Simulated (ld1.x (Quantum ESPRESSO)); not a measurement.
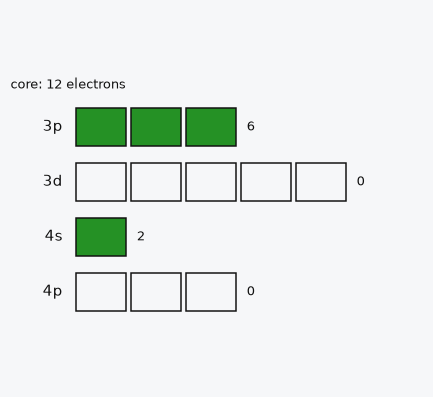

**Figure 1.** The valence shells of the reference configuration: a box for each of the 2l + 1 orbitals, shaded by the share of the shell that is filled, with the electron count at the right.

Pseudopotential generation, with input and output: Ca

Calcium (Ca, Z = 20), core [Ne] 3s2, reference valence 3p6 3d0 4s2 4p0, valence charge 8. Level asked for: PAW potential, PBE, scalar-relativistic, made with ld1.x (Quantum ESPRESSO) 7.5.

## The input
```
 &input
   title='Ca', zed=20., rel=1, dft='PBE', iswitch=3,
   config='[Ar] 3d0 4s2 4p0',
   nld=3, rlderiv=3.90, eminld=-4.0, emaxld=5.0, deld=0.02
 /
 &inputp
   pseudotype=3, lpaw=.true., tm=.true., lloc=-1, rcloc=1.25,
   nlcc=.true., new_core_ps=.true., rcore=1.25,
   which_augfun='PSQ', rmatch_augfun_nc=.true.,
   file_pseudopw='Ca.UPF', file_wfcaegen='ae.wfc', file_wfcncgen='nc.wfc', file_beta='beta', file_chi='chi', file_wfcusgen='us.wfc'
 /
6
4S  1  0   2.00   0.00  3.10  3.60  0.0
4S  1  0   0.00   1.15  3.10  3.60  0.0
3P  2  1   6.00   0.00  1.75  1.80  0.0
4P  3  1   0.00   0.00  1.75  1.80  0.0
3D  3  2   0.00   0.00  1.45  1.60  0.0
3D  3  2   0.00   0.20  1.45  1.60  0.0
 &test
   configts(1)='3p6 3d0 4s2 4p0'
 /
```

Hardware: 1 CPU thread, shared host.

Command:
```bash
ld1.x < Ca.in > Ca.out
```

## Output
```
     Program LD1 v.7.5
     --------------------------- All-electron run ----------------------------

     Ca
     scalar relativistic calculation

     atomic number is 20.00
     dft =PBE   lsd =0 sic =0 latt =0  beta=0.20 tr2=1.0E-14
     Exchange-correlation= PBE
                           (   1   4   3   4   0   0   0)
     mesh =1169 r(mesh) =  99.90979 a.u. xmin = -7.00 dx = 0.01250
     1 Ry =  13.60569312 eV, c = 137.03599908

     n l     nl                  e(Ry)          e(Ha)          e(eV)
     1 0     1S 1( 2.00)      -290.2763      -145.1381     -3949.4098
     2 0     2S 1( 2.00)       -30.4557       -15.2279      -414.3711
     2 1     2P 1( 6.00)       -24.6029       -12.3014      -334.7390
     3 0     3S 1( 2.00)        -3.4612        -1.7306       -47.0917
     3 1     3P 1( 6.00)        -2.0586        -1.0293       -28.0081
     3 2     3D 1( 0.00)        -0.1431        -0.0715        -1.9466
     4 0     4S 1( 2.00)        -0.2768        -0.1384        -3.7662
     4 1     4P 1( 0.00)        -0.1031        -0.0515        -1.4026

     final scf error:  2.0E-15 reached in  24 iterations

     Etot =   -1360.652303 Ry,    -680.326152 Ha,  -18512.617685 eV

     Ekin =    1369.896479 Ry,     684.948239 Ha,   18638.391102 eV
     Encl =   -3231.492647 Ry,   -1615.746324 Ha,  -43966.697285 eV
     Eh   =     572.906199 Ry,     286.453100 Ha,    7794.785934 eV
     Exc  =     -71.962334 Ry,     -35.981167 Ha,    -979.097437 eV

     normalization and overlap integrals

     s(1S/1S) =  1.000000  <r> =   0.0768  <r2> =    0.0079  r(max) =   0.0500
     s(2S/2S) =  1.000000  <r> =   0.3643  <r2> =    0.1572  r(max) =   0.2987
     s(2P/2P) =  1.000000  <r> =   0.3278  <r2> =    0.1330  r(max) =   0.2477
     s(3S/3S) =  1.000000  <r> =   1.1560  <r2> =    1.5427  r(max) =   0.9918
     s(3P/3P) =  1.000000  <r> =   1.2711  <r2> =    1.9075  r(max) =   1.0427
     s(3D/3D) =  1.000000  <r> =   2.3741  <r2> =    7.9611  r(max) =   1.2735
     s(4S/4S) =  1.000000  <r> =   4.0202  <r2> =   18.5504  r(max) =   3.4187
     s(4P/4P) =  1.000000  <r> =   5.4077  <r2> =   34.0718  r(max) =   4.3897

     ------------------------ End of All-electron run ------------------------

     --------------------- Generating PAW atomic setup --------------------

      Generating local potential from pseudized AE potential:
      Matching radius rcloc =   1.2500

      Local pseudo, rcloc= 1.258 Estimated cut-off energy=    15.46 Ry

      Computing core charge for nlcc:

       r > 1.26 : true rho core
      Core charge pseudized with two Bessel functions
      Integrated core pseudo-charge :   2.77
      Wfc-us  4S rcutus= 3.594  Estimated cut-off energy=     9.62 Ry
      Wfc-us  4S rcutus= 3.594  Estimated cut-off energy=     7.19 Ry
      Wfc-us  3P rcutus= 1.785  Estimated cut-off energy=    25.77 Ry
      Wfc-us  4P rcutus= 1.785  Estimated cut-off energy=    43.97 Ry
      Wfc-us  3D rcutus= 1.615  Estimated cut-off energy=    43.01 Ry
      Wfc-us  3D rcutus= 1.615  Estimated cut-off energy=    44.11 Ry

     Required augmentation: PSQ   radius:    3.600000

     Q pseudized with Bessel functions
     Expected ecutrho=     193.5322 due to l1=  2   l2=  2

     Estimated PAW energy = -107.000088 Ryd

     The PAW screened D coefficients
     6.70324    -2.07520     0.00000     0.00000     0.00000     0.00000
    -2.07520     0.91612     0.00000     0.00000     0.00000     0.00000
     0.00000     0.00000     0.51322     0.24065     0.00000     0.00000
     0.00000     0.00000     0.24065     0.06167     0.00000     0.00000
     0.00000     0.00000     0.00000     0.00000    -0.27020    -0.21926
     0.00000     0.00000     0.00000     0.00000    -0.21926    -0.17639

     The PAW descreened D coefficients (US)
    -0.63678     0.82783     0.00000     0.00000     0.00000     0.00000
     0.82783    -0.01638     0.00000     0.00000     0.00000     0.00000
     0.00000     0.00000     2.16099     0.16496     0.00000     0.00000
     0.00000     0.00000     0.16496    -0.02692     0.00000     0.00000
     0.00000     0.00000     0.00000     0.00000     1.06904     0.93571
     0.00000     0.00000     0.00000     0.00000     0.93571     0.82063

     ------------------- End of pseudopotential generation -------------------

     --------------------------- All-electron run ----------------------------

     Ca
     scalar relativistic calculation

     atomic number is 20.00
     dft = SLA  PW   PBX  PBC   lsd =0 sic =0 latt =0  beta=0.20 tr2=1.0E-14
     Exchange-correlation=  SLA  PW   PBX  PBC
                           (   1   4   3   4   0   0   0)
     mesh =1169 r(mesh) =  99.90979 a.u. xmin = -7.00 dx = 0.01250
     1 Ry =  13.60569312 eV, c = 137.03599908

     n l     nl                  e(Ry)          e(Ha)          e(eV)
     1 0     1S 1( 2.00)      -290.2763      -145.1381     -3949.4098
     2 0     2S 1( 2.00)       -30.4557       -15.2279      -414.3711
     2 1     2P 1( 6.00)       -24.6029       -12.3014      -334.7390
     3 0     3S 1( 2.00)        -3.4612        -1.7306       -47.0917
     3 1     3P 1( 6.00)        -2.0586        -1.0293       -28.0081
     3 2     3D 1( 0.00)        -0.1431        -0.0715        -1.9466
     4 0     4S 1( 2.00)        -0.2768        -0.1384        -3.7662
     4 1     4P 1( 0.00)        -0.1031        -0.0515        -1.4026

     final scf error:  2.0E-15 reached in  24 iterations

     Etot =   -1360.652303 Ry,    -680.326152 Ha,  -18512.617685 eV

     Ekin =    1369.896479 Ry,     684.948239 Ha,   18638.391102 eV
     Encl =   -3231.492647 Ry,   -1615.746324 Ha,  -43966.697285 eV
     Eh   =     572.906199 Ry,     286.453100 Ha,    7794.785934 eV
     Exc  =     -71.962334 Ry,     -35.981167 Ha,    -979.097437 eV

     normalization and overlap integrals

     s(1S/1S) =  1.000000  <r> =   0.0768  <r2> =    0.0079  r(max) =   0.0500
     s(2S/2S) =  1.000000  <r> =   0.3643  <r2> =    0.1572  r(max) =   0.2987
     s(2P/2P) =  1.000000  <r> =   0.3278  <r2> =    0.1330  r(max) =   0.2477
     s(3S/3S) =  1.000000  <r> =   1.1560  <r2> =    1.5427  r(max) =   0.9918
     s(3P/3P) =  1.000000  <r> =   1.2711  <r2> =    1.9075  r(max) =   1.0427
     s(3D/3D) =  1.000000  <r> =   2.3741  <r2> =    7.9611  r(max) =   1.2735
     s(4S/4S) =  1.000000  <r> =   4.0202  <r2> =   18.5504  r(max) =   3.4187
     s(4P/4P) =  1.000000  <r> =   5.4077  <r2> =   34.0718  r(max) =   4.3897

     ------------------------ End of All-electron run ------------------------

     Computing logarithmic derivative in   3.89829

       Warning: n=1, l=0 expected 0 nodes, found 1
       Setting wfc to zero for this iteration
       (This warning will only be printed once per wavefunction)

       Zero norm: self consistency problem; state:  3 (l=  0, j=0.0)
       Zero norm: self consistency problem; state:  3 (l=  0, j=0.0)

       Warning: n=2, l=1 expected 0 nodes, found 1
       Setting wfc to zero for this iteration
       (This warning will only be printed once per wavefunction)

       Zero norm: self consistency problem; state:  3 (l=  0, j=0.0)
       Zero norm: self consistency problem; state:  3 (l=  0, j=0.0)
       Zero norm: self consistency problem; state:  3 (l=  0, j=0.0)
       Zero norm: self consistency problem; state:  3 (l=  0, j=0.0)
       Zero norm: self consistency problem; state:  3 (l=  0, j=0.0)
       Zero norm: self consistency problem; state:  3 (l=  0, j=0.0)
       Zero norm: self consistency problem; state:  3 (l=  0, j=0.0)
       Zero norm: self consistency problem; state:  3 (l=  0, j=0.0)
       Zero norm: self consistency problem; state:  3 (l=  0, j=0.0)
       Zero norm: self consistency problem; state:  3 (l=  0, j=0.0)
       Zero norm: self consistency problem; state:  3 (l=  0, j=0.0)
       Zero norm: self consistency problem; state:  3 (l=  0, j=0.0)
       Zero norm: self consistency problem; state:  3 (l=  0, j=0.0)
       Zero norm: self consistency problem; state:  3 (l=  0, j=0.0)
       Zero norm: self consistency problem; state:  3 (l=  0, j=0.0)
       Zero norm: self consistency problem; state:  3 (l=  0, j=0.0)
       Zero norm: self consistency problem; state:  3 (l=  0, j=0.0)
       Zero norm: self consistency problem; state:  3 (l=  0, j=0.0)
       Zero norm: self consistency problem; state:  3 (l=  0, j=0.0)
       Zero norm: self consistency problem; state:  3 (l=  0, j=0.0)
       Zero norm: self consistency problem; state:  3 (l=  0, j=0.0)
       Zero norm: self consistency problem; state:  3 (l=  0, j=0.0)
       Zero norm: self consistency problem; state:  3 (l=  0, j=0.0)
       Zero norm: self consistency problem; state:  3 (l=  0, j=0.0)
       Zero norm: self consistency problem; state:  3 (l=  0, j=0.0)

 %%%%%%%%%%%%%%%%%%%%%%%%%%%%%%%%%%%%%%%%%%%%%%%%%%%%%%%%%%%%%%%%%%%%%%%%%%%%%%
     Error in routine run_pseudo (1):
     Errors in PS-KS equation
 %%%%%%%%%%%%%%%%%%%%%%%%%%%%%%%%%%%%%%%%%%%%%%%%%%%%%%%%%%%%%%%%%%%%%%%%%%%%%%

     stopping ...
```

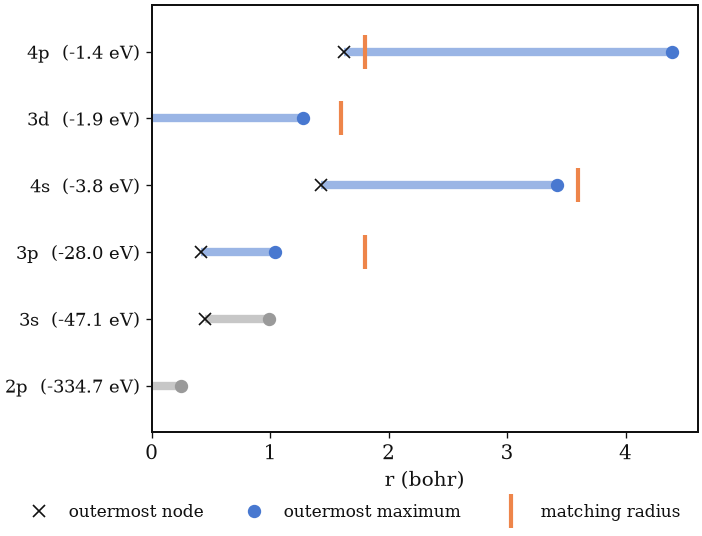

**Figure 2.** Outer shells of the all-electron reference atom: each bar runs from the outermost node (or the nucleus) to the outermost maximum of u(r); the tick is the radius chosen for the pseudo-wave. Shells without a tick have no pseudo-wave of their own. Levels, nodes and maxima are from ld1.x, scalar-relativistic.

- Radii against the shells: 3p: 1.80 bohr, outside the maximum; 4s: 3.60 bohr, outside the maximum; 3d: 1.60 bohr, outside the maximum; 4p: 1.80 bohr, between node and maximum.

## Outcome

- outcome: ended with an error
- wall time: 1.6 s

## What went wrong

The generator stopped with the message “run_pseudo: Errors in PS-KS equation”. In words: the pseudo-atom solver did not find the valence states with the expected number of nodes, which is the usual sign of a ghost state.
